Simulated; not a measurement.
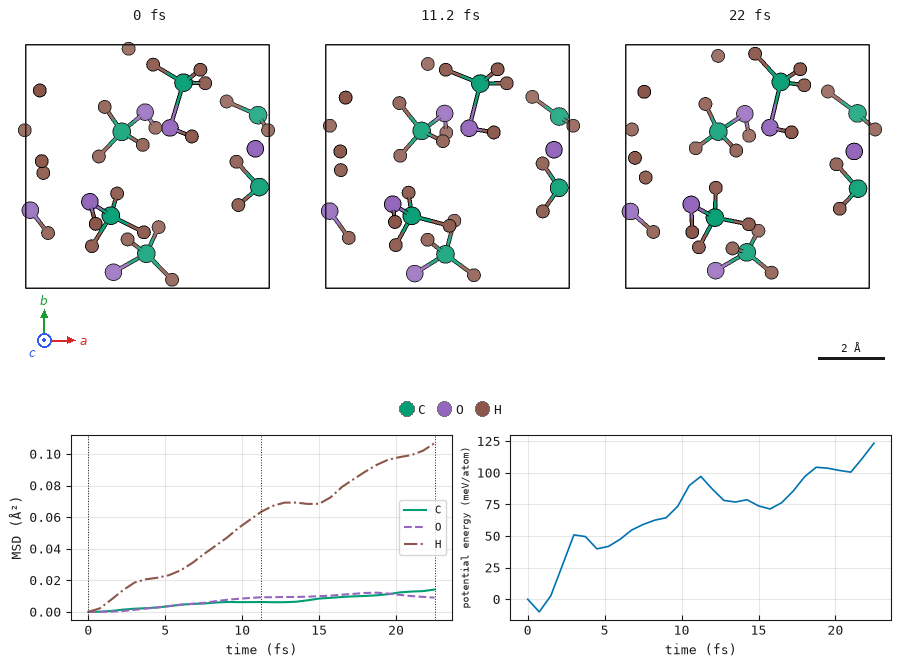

First-principles dynamics of a periodic cell with 6 CH3OH at 0.794 g/cm³, 22 fs long. It starts from the last geometry of an earlier run, with fresh velocities. Frames and the history of the run. The picture is a ball-and-stick view of the simulation cell, seen along the c axis.

Theory: DFT r2SCAN-D3(BJ), scalar-relativistic, plane waves, PAW. Settings: plane-wave cutoff 500 eV; k-point mesh 1 × 1 × 1; Fermi-Dirac smearing 0.05 eV; Langevin thermostat (NVT); set temperature 1500 K; time step 0.75 fs; friction 0.5 per fs.

Input
```yaml
crystal:
  lattice:
    - [7.380323, 0.0, 0.0]
    - [0.0, 7.380323, 0.0]
    - [0.0, 0.0, 7.380323]
  atoms:
    - { symbol: C, position: [0.64790871, 0.8446284, 0.69802426] }
    - { symbol: O, position: [0.59249052, 0.65854999, 0.73826524] }
    - { symbol: H, position: [0.5230672, 0.91871003, 0.66535988] }
    - { symbol: H, position: [0.68223195, 0.62357953, 0.82877124] }
    - { symbol: H, position: [0.71730349, 0.89752901, 0.82292438] }
    - { symbol: H, position: [0.73717208, 0.84263233, 0.59083341] }
    - { symbol: C, position: [0.95985579, 0.41552675, 0.48171541] }
    - { symbol: O, position: [1.01828918, 0.32038737, 0.32699115] }
    - { symbol: H, position: [0.86550424, 0.51949769, 0.43084973] }
    - { symbol: H, position: [1.09109515, 0.22639435, 0.36780776] }
    - { symbol: H, position: [0.87340729, 0.34138435, 0.56831494] }
    - { symbol: H, position: [1.07159418, 0.47342698, 0.55040195] }
    - { symbol: C, position: [0.95425274, 0.71112558, 0.01838624] }
    - { symbol: O, position: [0.94318766, 0.57292065, -0.12161007] }
    - { symbol: H, position: [0.82516017, 0.76729768, 0.03795599] }
    - { symbol: H, position: [1.06509672, 0.52193651, -0.14168268] }
    - { symbol: H, position: [0.99547887, 0.64898073, 0.14074438] }
    - { symbol: H, position: [1.05715713, 0.81249335, -0.00864244] }
    - { symbol: C, position: [0.49503427, 0.14148982, 0.20432884] }
    - { symbol: O, position: [0.35997842, 0.06535411, 0.08662083] }
    - { symbol: H, position: [0.41809064, 0.20027208, 0.31096752] }
    - { symbol: H, position: [0.42234412, -0.01595624, 0.02053839] }
    - { symbol: H, position: [0.60084978, 0.03424548, 0.23888716] }
    - { symbol: H, position: [0.54553213, 0.25065381, 0.13736097] }
    - { symbol: C, position: [0.34930088, 0.29772091, 0.72980932] }
    - { symbol: O, position: [0.26301394, 0.3548518, 0.88635622] }
    - { symbol: H, position: [0.37509402, 0.38887305, 0.62372437] }
    - { symbol: H, position: [0.28693295, 0.26418083, 0.98655817] }
    - { symbol: H, position: [0.48503522, 0.22938474, 0.76737281] }
    - { symbol: H, position: [0.27151103, 0.17251736, 0.671819] }
    - { symbol: C, position: [0.39416378, 0.64248666, 0.26362123] }
    - { symbol: O, position: [0.49027994, 0.72346811, 0.11525521] }
    - { symbol: H, position: [0.48056386, 0.58893211, 0.36529097] }
    - { symbol: H, position: [0.53195272, 0.65904666, 0.01513811] }
    - { symbol: H, position: [0.32389934, 0.74485531, 0.33223947] }
    - { symbol: H, position: [0.30004668, 0.54119475, 0.23436354] }
basis:
  ecutwfc: 500.0
kpoints:
  mp_grid: { grid: [1, 1, 1] }
hamiltonian:
  xc: r2scan
  dispersion: d3bj
scf:
  occupations: { method: fermi_dirac, width: 0.05 }
  lower_state_search: "off"
  max_iter: 75
md:
  timestep: 0.75
  n_steps: 30
  ensemble: nvt_langevin
  temperature: 1500.0
  initial_velocities: maxwell_boltzmann
  seed: 235108
  friction: 0.5
```

Launched with:
```bash
dft run input.yaml --threads 1 --pin off --max-ram 3072MiB --backend cpu --events-out ev --progress --plain --runs-dir out
```

**What happens in this trajectory?**

Over the second half the temperature averages 1504 K (spread ±202 K). The potential energy still changes at the end, so equilibrium isn't shown. The potential energy in the second half lies on average 91.7 meV per atom above the first frame. In the second half of the run the atoms are, in the root-mean-square, this far from where they began (common drift taken out): H 0.29 Å, O 0.10 Å, C 0.10 Å. The heavy atoms stay within a fraction of a molecule's size of their starting places; so short a run doesn't tell a liquid from a solid. The friction is so strong that the slow modes are overdamped, and the motion no longer resembles free dynamics.

Limits of the set-up: the periodic images lie only 7.4 Å apart, so the values are limited by the cell's size.

Run time: the r2SCAN-D3(BJ) dynamics run behind this (36 atoms in its input) took 20 min on one thread of Arm Neoverse V1, with a peak memory of 1 GiB. The host was shared, so the time is rough. The program was a development build.
